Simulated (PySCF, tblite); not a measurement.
**C₄H₁₁BN₂Si: geometry, infrared bands and NMR shifts**

Aim: predict the infrared bands and NMR shifts of C₄H₁₁BN₂Si (`CB(C)N[Si@@H]1CC=N1`).

Computed with tblite 0.8.0 and PySCF 2.14.0, with density-fitted response routines of our own, on a single molecule in the gas phase. Atoms count from 0, in the outputs and in this text.

### Step 1. Starting geometry

19 atoms, charge 0, multiplicity 1; geometry from: force field or distance geometry start.

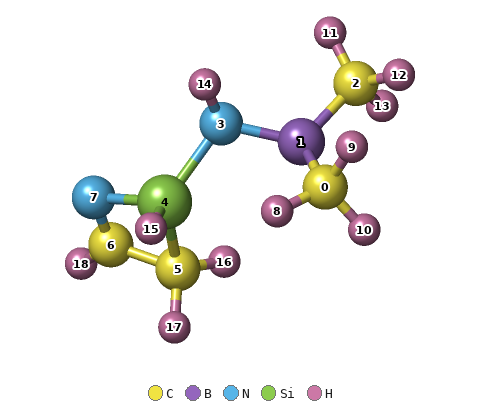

The starting geometry (carbon yellow, boron purple, nitrogen blue, silicon green, hydrogen pink), atoms numbered.

### Step 2. Optimising the geometry with GFN2-xTB

Job settings and geometry (Å):

```
{"job": {"kind": "relax", "xc": "GFN2-xTB", "basis": "xTB"}, "charge": 0, "multiplicity": 1}
C     -1.622600     1.359000    -0.376900
B     -1.244000    -0.177700    -0.216300
C     -2.365000    -1.239800    -0.512100
N     -0.252900    -0.526000     0.887200
Si     1.287600     0.368900     0.749300
C      2.251800     0.115900    -0.753700
C      3.170900    -0.639700     0.040900
N      2.641900    -0.561400     1.143200
H     -0.905700     1.999700     0.186600
H     -2.653200     1.455000     0.066700
H     -1.652800     1.664700    -1.431100
H     -2.392600    -2.060600     0.207500
H     -3.343900    -0.710700    -0.570800
H     -2.157200    -1.697900    -1.518700
H     -0.673200    -0.436400     1.843600
H      1.208500     1.750400     1.294800
H      1.802200    -0.489900    -1.576800
H      2.766900     1.002900    -1.209900
H      4.123400    -1.166900    -0.245700
```

Launch:

```console
> OMP_NUM_THREADS=1 python probes_run.py task.json out
```

This one command runs all jobs of the session in turn.

Output:

```text
step      E/eV     max force
  0    -623.12262    8.043
  1    -623.90979    4.901
  2    -624.22336    1.322
  3    -624.34796    1.112
  4    -624.42037    0.556
  5    -624.45697    0.587
  6    -624.49399    0.615
  7    -624.54748    0.652
  8    -624.61380    0.949
  9    -624.69797    1.121
 10    -624.79061    0.785
 11    -624.87288    0.694
 12    -624.94973    0.622
 13    -624.97865    1.440
 14    -624.92951    1.990
 15    -625.03327    0.422
 16    -625.04798    0.354
 17    -625.08653    0.275
 18    -625.09842    0.285
 19    -625.12604    0.286
 20    -625.13939    0.346
 21    -625.15015    0.257
 22    -625.15635    0.187
 23    -625.16161    0.186
 24    -625.16656    0.206
 25    -625.17164    0.194
 26    -625.17559    0.169
 27    -625.17905    0.157
 28    -625.18322    0.154
 29    -625.18849    0.208
 30    -625.19405    0.193
 31    -625.19862    0.150
 32    -625.20224    0.155
 33    -625.20599    0.145
 34    -625.21038    0.170
 35    -625.21456    0.142
 36    -625.21775    0.115
 37    -625.22022    0.115
 38    -625.22255    0.174
 39    -625.22497    0.170
 40    -625.22737    0.123
 41    -625.22964    0.157
 42    -625.23198    0.174
 43    -625.23452    0.136
 44    -625.23718    0.128
 45    -625.23998    0.152
 46    -625.24304    0.172
 47    -625.24602    0.181
 48    -625.24836    0.117
 49    -625.25005    0.091
 50    -625.25161    0.147
 51    -625.25385    0.193
 52    -625.25711    0.188
 53    -625.26093    0.172
 54    -625.26485    0.192
 55    -625.26839    0.137
 56    -625.27152    0.155
 57    -625.27416    0.127
 58    -625.27636    0.131
 59    -625.27822    0.099
 60    -625.28035    0.111
 61    -625.28227    0.134
 62    -625.28497    0.132
 63    -625.28742    0.172
 64    -625.28936    0.082
 65    -625.29049    0.082
 66    -625.29132    0.063
 67    -625.29213    0.084
 68    -625.29289    0.101
 69    -625.29352    0.075
 70    -625.29398    0.042
 71    -625.29429    0.038
 72    -625.29455    0.044
 73    -625.29479    0.039
 74    -625.29501    0.038
 75    -625.29525    0.034
 76    -625.29554    0.047
 77    -625.29592    0.049
 78    -625.29641    0.054
 79    -625.29694    0.050
 80    -625.29740    0.042
 81    -625.29773    0.037
 82    -625.29793    0.030
 83    -625.29806    0.022
 84    -625.29816    0.022
 85    -625.29824    0.023
 86    -625.29831    0.016
 87    -625.29836    0.016
 88    -625.29842    0.017
 89    -625.29849    0.023
 90    -625.29856    0.021
 91    -625.29862    0.020
 92    -625.29869    0.019
 93    -625.29878    0.028
 94    -625.29890    0.039
 95    -625.29907    0.039
 96    -625.29928    0.035
 97    -625.29955    0.044
 98    -625.29989    0.042
 99    -625.30026    0.035
100    -625.30054    0.035
101    -625.30069    0.022
102    -625.30078    0.019
103    -625.30084    0.015
104    -625.30089    0.015
105    -625.30092    0.015
106    -625.30096    0.012
107    -625.30101    0.015
108    -625.30106    0.017
109    -625.30110    0.013
110    -625.30113    0.010
111    -625.30115    0.013
112    -625.30118    0.017
113    -625.30122    0.018
114    -625.30126    0.018
115    -625.30131    0.018
116    -625.30137    0.017
117    -625.30145    0.026
118    -625.30154    0.032
119    -625.30164    0.028
120    -625.30174    0.024
121    -625.30187    0.028
122    -625.30209    0.046
123    -625.30240    0.070
124    -625.30310    0.084
125    -625.30395    0.063
126    -625.30432    0.047
127    -625.30367    0.158
128    -625.30467    0.031
129    -625.30483    0.029
130    -625.30555    0.070
131    -625.30581    0.052
132    -625.30638    0.037
133    -625.30675    0.034
134    -625.30689    0.033
135    -625.30701    0.051
136    -625.30719    0.050
137    -625.30743    0.041
138    -625.30760    0.038
139    -625.30789    0.045
140    -625.30814    0.048
141    -625.30825    0.093
142    -625.30855    0.035
143    -625.30873    0.026
144    -625.30896    0.030
145    -625.30904    0.024
146    -625.30919    0.022
147    -625.30930    0.023
148    -625.30944    0.024
149    -625.30956    0.027
150    -625.30961    0.053
151    -625.30976    0.022
152    -625.30984    0.013
153    -625.30992    0.016
154    -625.30996    0.018
155    -625.30998    0.017
156    -625.31000    0.010
157    -625.31001    0.013
158    -625.31003    0.017
159    -625.31006    0.020
160    -625.31010    0.017
161    -625.31013    0.017
162    -625.31016    0.017
163    -625.31020    0.020
164    -625.31023    0.016
165    -625.31026    0.017
166    -625.31030    0.012
167    -625.31034    0.014
168    -625.31040    0.021
169    -625.31046    0.025
170    -625.31051    0.020
171    -625.31052    0.032
172    -625.31058    0.020
173    -625.31060    0.015
174    -625.31065    0.012
175    -625.31066    0.008
```

Relaxation path: (not every step is listed)

```tsv
step	energy from step 0 (eV)	largest force (eV/Å)
0	0.0000	8.0435
1	-0.7872	4.9009
2	-1.1007	1.3218
3	-1.2253	1.1116
4	-1.2978	0.5562
5	-1.3343	0.5866
6	-1.3714	0.6149
7	-1.4249	0.6521
8	-1.4912	0.9494
24	-2.0439	0.2057
40	-2.1047	0.1232
56	-2.1489	0.1551
72	-2.1719	0.0438
88	-2.1758	0.0169
104	-2.1783	0.0154
120	-2.1791	0.0240
136	-2.1846	0.0501
152	-2.1872	0.0127
168	-2.1878	0.0215
170	-2.1879	0.0202
171	-2.1879	0.0324
172	-2.1880	0.0198
173	-2.1880	0.0150
174	-2.1880	0.0119
175	-2.1880	0.0082
```

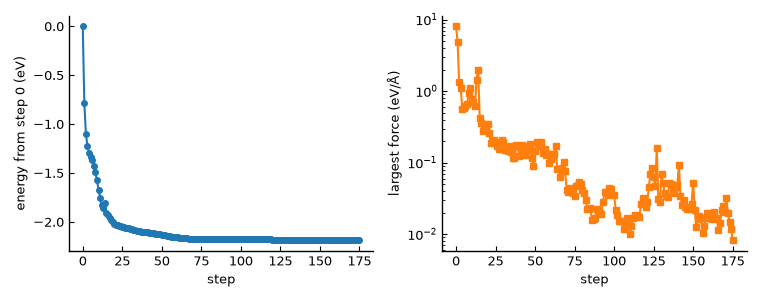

Energy and force, step by step.

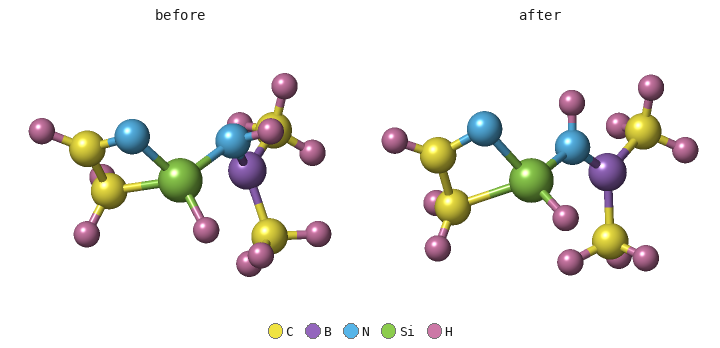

The geometry before (left) and after (right).

Close pairs (by a distance rule), those that changed most:

```tsv
bond	before (Å)	after (Å)	change (Å)
Si4–C5	1.804	1.932	+0.128
B1–N3	1.524	1.405	-0.118
Si4–N7	1.690	1.793	+0.103
C5–C6	1.431	1.493	+0.062
N3–Si4	1.787	1.731	-0.056
C6–N7	1.225	1.276	+0.051
C6–H18	1.126	1.083	-0.042
N3–H14	1.049	1.011	-0.038
```

The final coordinates are the input of the step that follows.

### Step 3. Vibrational analysis with GFN2-xTB

Job settings and geometry (Å):

```
{"job": {"kind": "ir", "xc": "GFN2-xTB", "basis": "xTB"}, "charge": 0, "multiplicity": 1}
C     -1.583009     1.301832    -0.662709
B     -1.469462    -0.169841    -0.091323
C     -2.695212    -1.172455    -0.166026
N     -0.255349    -0.588597     0.479620
Si     1.210756     0.292629     0.742513
C      2.509377     0.448828    -0.678747
C      3.249081    -0.507666     0.197198
N      2.550028    -0.797567     1.224517
H     -0.626852     1.687798    -1.007774
H     -1.929979     1.974858     0.120513
H     -2.295547     1.382873    -1.480274
H     -2.636322    -1.981273     0.559254
H     -3.647992    -0.667177    -0.025743
H     -2.736725    -1.634214    -1.152298
H     -0.222394    -1.535980     0.830939
H      1.036415     1.476785     1.573977
H      2.271154     0.029237    -1.654003
H      3.028081     1.393373    -0.826895
H      4.234148    -0.924194     0.024962
```

Output:

```text
mode    cm-1     km/mol
  1      28.4      0.90
  2      44.6      1.80
  3      68.6      0.01
  4      78.9      0.77
  5     101.4      4.28
  6     162.7      0.43
  7     193.5      2.44
  8     264.9      1.42
  9     327.7     17.33
 10     356.1      1.40
 11     381.3      1.85
 12     544.2     22.33
 13     556.0     37.60
 14     614.7    106.32
 15     649.4     76.65
 16     661.1     85.18
 17     684.6     18.20
 18     717.3    168.40
 19     770.2      6.38
 20     804.0      0.47
 21     838.4     36.11
 22     855.7     15.26
 23     874.7    104.07
 24     899.5    132.68
 25     957.8     49.87
 26    1007.6     44.21
 27    1044.6      2.31
 28    1105.1     68.54
 29    1166.1     13.40
 30    1226.3     32.06
 31    1248.8     75.34
 32    1351.1    747.22
 33    1388.7     36.87
 34    1394.3      4.89
 35    1427.0     17.10
 36    1493.8      0.45
 37    1497.1      1.12
 38    1498.4      0.80
 39    1505.3      0.30
 40    1623.2    119.77
 41    2304.7    315.09
 42    2990.3     29.98
 43    2998.7     25.19
 44    3004.9     13.66
 45    3009.6     53.06
 46    3019.1    113.48
 47    3026.3     47.38
 48    3031.6     36.58
 49    3036.3     27.41
 50    3038.5     42.29
 51    3418.2      2.98
```

The strongest bands and the atoms that carry them (share of the mass-weighted mode):

```tsv
cm⁻¹	km/mol	atoms
615	106.3	H14 62 %, N3 14 %
717	168.4	H15 21 %, C5 11 %, H16 11 %
875	104.1	N7 22 %, Si4 13 %, H8 10 %
900	132.7	B1 26 %, H9 16 %, H13 16 %
1351	747.2	B1 50 %, N3 38 %
1623	119.8	C6 54 %, N7 43 %
2305	315.1	H15 97 %
3019	113.5	H18 91 %
```

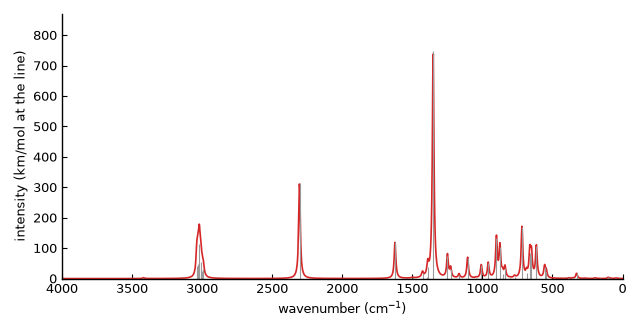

The infrared spectrum from these modes, unscaled. Lines are broadened to a width of 14 cm⁻¹ (Lorentzian).

### Step 4. NMR shieldings: PBE0/pcSseg-1

Settings changed since step 3:

```diff
@@ -1,2 +1,2 @@
-{"job": {"kind": "ir", "xc": "GFN2-xTB", "basis": "xTB"}, "charge": 0, "multiplicity": 1}
+{"job": {"kind": "nmr", "xc": "PBE0", "basis": "pcSseg-1"}, "charge": 0, "multiplicity": 1}
 C     -1.583009     1.301832    -0.662709
```

With the program's defaults for keys left out, this is: GIAO PBE0/pcSseg-1 NMR shielding, non-relativistic, gas phase.

Output:

```text
coarse grid: 16000 points
cycle   1  E = -582.2706406850  dE =  9.285e-01  |g| = 6.954e-01  |ddm| = 3.860e+00
cycle   2  E = -582.1824285257  dE =  8.821e-02  |g| = 9.415e-01  |ddm| = 1.435e+00
cycle   3  E = -582.3825003951  dE = -2.001e-01  |g| = 1.809e-01  |ddm| = 9.000e-01
cycle   4  E = -582.3897275453  dE = -7.227e-03  |g| = 3.838e-02  |ddm| = 1.574e-01
cycle   5  E = -582.3900479132  dE = -3.204e-04  |g| = 1.107e-02  |ddm| = 4.250e-02
cycle   6  E = -582.3900737471  dE = -2.583e-05  |g| = 3.514e-03  |ddm| = 1.063e-02
cycle   7  E = -582.3900762825  dE = -2.535e-06  |g| = 6.168e-04  |ddm| = 2.652e-03
final grid: 149048 points
cycle   8  E = -582.4297234716  dE = -3.616e-05  |g| = 9.374e-03  |ddm| = 2.592e-02
cycle   9  E = -582.4297161402  dE =  7.331e-06  |g| = 1.105e-02  |ddm| = 1.726e-02
cycle  10  E = -582.4297449152  dE = -2.878e-05  |g| = 1.188e-03  |ddm| = 9.374e-03
cycle  11  E = -582.4297451987  dE = -2.835e-07  |g| = 3.564e-04  |ddm| = 1.031e-03
cycle  12  E = -582.4297452242  dE = -2.555e-08  |g| = 1.085e-04  |ddm| = 3.423e-04
cycle  13  E = -582.4297452266  dE = -2.356e-09  |g| = 3.443e-05  |ddm| = 9.552e-05
cycle  14  E = -582.4297452268  dE = -2.349e-10  |g| = 8.099e-06  |ddm| = 3.027e-05
converged SCF energy = -582.4297452268

GIAO shielding tensors (ppm)
atom      isotropic    diamagn.    paramagn.     s11        s22        s33       span
  0 C      180.947     255.428     -74.480    171.748    178.358    192.736     20.987
  1 B       49.185     190.187    -141.002      5.491     28.138    113.925    108.434
  2 C      177.587     252.555     -74.968    168.168    169.675    194.919     26.751
  3 N      147.339     325.990    -178.651     60.407    188.184    193.425    133.018
  4 Si     355.510     879.895    -524.385    335.777    342.060    388.694     52.916
  5 C      149.016     258.345    -109.329    126.495    144.644    175.910     49.416
  6 C      -15.649     262.016    -277.665   -138.297    -26.604    117.953    256.250
  7 N     -187.211     331.728    -518.939   -583.474   -176.854    198.696    782.170
  8 H       31.634      34.550      -2.916     26.697     31.357     36.848     10.151
  9 H       31.247      31.235       0.012     27.514     29.088     37.139      9.625
 10 H       31.061      31.177      -0.116     26.973     29.557     36.652      9.679
 11 H       31.530      30.933       0.597     27.349     30.090     37.151      9.802
 12 H       31.049      29.338       1.711     27.018     29.773     36.356      9.339
 13 H       31.127      30.210       0.916     28.153     28.319     36.907      8.754
 14 H       27.384      33.622      -6.238     22.098     27.318     32.735     10.637
 15 H       25.951      29.911      -3.961     22.927     24.856     30.069      7.142
 16 H       29.376      34.043      -4.667     26.662     28.851     32.617      5.955
 17 H       29.315      31.979      -2.663     26.908     27.854     33.184      6.276
 18 H       22.186      29.439      -7.253     20.685     21.969     23.903      3.217
```

Wall time 36 s (1 thread of Arm Neoverse V1, shared host); peak memory 0.87 GiB.

Shifts follow as δ = σ(reference) − σ, with reference shieldings (ppm) from runs at the same level and on the same kind of geometry: 1H TMS 31.72, 13C TMS 186.9, 29Si TMS 349.2, 15N NH3 267.7, 11B BF3·OEt2 100.1. The references are single molecules in the gas phase, so shifts against H2O, NH3, PH3, H3PO4 or CFCl3 are not on the usual liquid scales and can be off by tens of ppm. Atoms listed in one row are averaged.

```tsv
atoms	environment	σ (ppm)	δ (ppm)	δ scaled to CDCl3
C6	C=N carbon	-15.6	202.6	195.8
C5	sp3 CH2 bonded to Si	149.0	37.9	35.1
C0, C2	methyl carbon bonded to B	179.3	7.7	5.6
H18	hydrogen on a C=N carbon	22.19	9.53	9.09
H15	hydrogen on a silicon bonded to C, 2 N, in a 4-membered ring	25.95	5.77	–
H14	hydrogen on a nitrogen bonded to B, Si	27.38	4.33	–
H17	hydrogen on an sp3 CH2 bonded to Si	29.32	2.40	2.37
H16	hydrogen on an sp3 CH2 bonded to Si	29.38	2.34	2.31
H8, H9, H10, H11, H12, H13	hydrogen on a methyl carbon bonded to B	31.27	0.44	0.52
B1	boron bonded to 2 C, N	49.2	50.9	–
N7	imine nitrogen	-187.2	454.9	–
N3	nitrogen bonded to B, Si, H	147.3	120.4	–
Si4	silicon bonded to C, 2 N, H, in a 4-membered ring	355.5	-6.4	–
```

The scaled column applies a straight-line fit of computed shieldings to shifts measured in CDCl3 (root-mean-square error 0.16 ppm for H, 1.9 ppm for C).

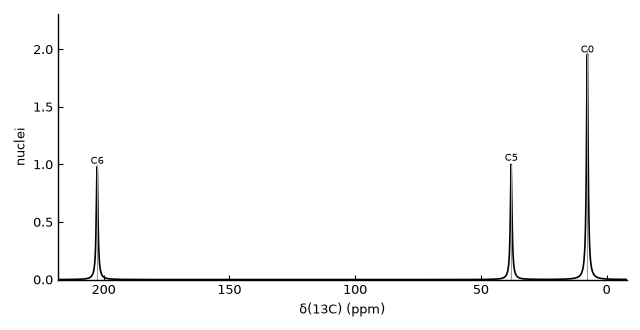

13C lines at the computed shifts, without couplings. Lines are broadened to a width of 0.78 ppm (Lorentzian).

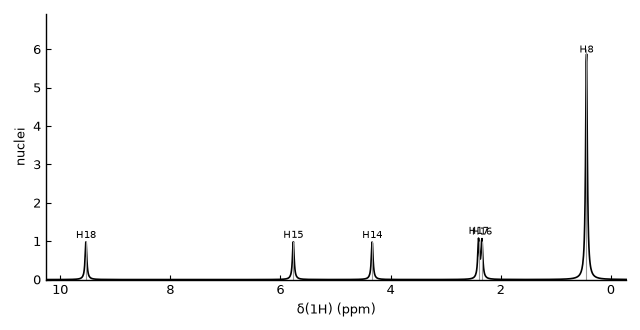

1H lines at the computed shifts, without couplings. Lines are broadened to a width of 0.04 ppm (Lorentzian).

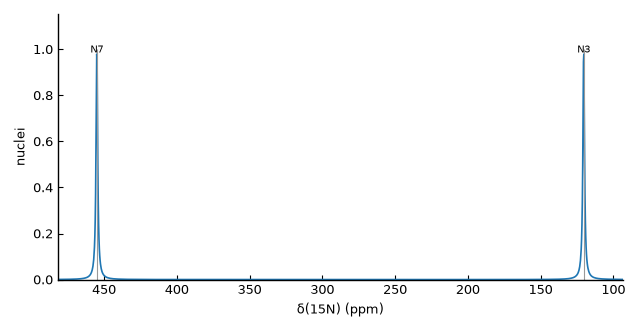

15N lines at the computed shifts, without couplings. Lines are broadened to a width of 1 ppm (Lorentzian).

The run also stored atomic charges by several schemes (e):

```tsv
atoms	Mulliken	IAO	Hirshfeld	ESP fit
C0, C2	-0.53	-0.58	-0.20	-0.71
B1	0.47	0.31	0.19	0.80
N3	-0.65	-0.66	-0.26	-1.04
Si4	0.89	1.14	0.45	1.21
C5	-0.53	-0.60	-0.18	-0.82
C6	0.07	0.05	0.05	0.55
N7	-0.50	-0.57	-0.29	-0.82
```

IAO charges:

C0 -0.58; B1 0.31; C2 -0.58; N3 -0.66; Si4 1.14; C5 -0.60; C6 0.05; N7 -0.57; H8 0.14; H9 0.16; H10 0.15; H11 0.14; H12 0.15; H13 0.16; H14 0.28; H15 -0.14; H16 0.16; H17 0.15; H18 0.14

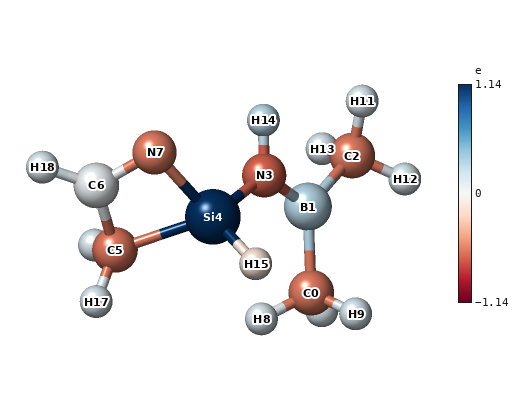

IAO charges, as colours on the atoms.

Mayer bond orders: C0–B1 1.01, B1–C2 1.03, B1–N3 1.23, N3–Si4 0.98, Si4–C5 0.87, C5–C6 0.98, C6–N7 1.82, N7–Si4 0.98.

Ring of atoms Si4, C5, C6, N7: NICS(0) 7.4, NICS(1) -2.3, NICS(1)zz 3.6 ppm (means of both faces).

### Step 5. Outcome

```
                                                               quantity                                   value
                              strongest single infrared mode (GFN2-xTB)                   1351 cm⁻¹, 747 km/mol
                                           zero-point energy (GFN2-xTB)                           93.3 kcal/mol
13C shifts against TMS (PBE0/pcSseg-1, means over atoms taken as alike)                    202.6, 37.9, 7.7 ppm
 1H shifts against TMS (PBE0/pcSseg-1, means over atoms taken as alike)  9.53, 5.77, 4.33, 2.40, 2.34, 0.44 ppm
                            11B shifts against BF3·OEt2 (PBE0/pcSseg-1)                                50.9 ppm
                                 15N shifts against NH3 (PBE0/pcSseg-1)                        454.9, 120.4 ppm
                                29Si shifts against TMS (PBE0/pcSseg-1)                                -6.4 ppm
```

**Reading.** Over 175 steps the energy fell by 2.188 eV; of the close pairs, Si4–C5 changed most, 1.804 to 1.932 Å. No mode is imaginary among the 51: a minimum at this level. The strongest single mode, at 1351 cm⁻¹, moves mainly B1 and N3. Unscaled tight-binding wavenumbers are off by several per cent, some by more. Its intensities can rank the bands wrongly. At PBE0/pcSseg-1: The largest span, 782 ppm, is at N7, where the paramagnetic term is -519 ppm.
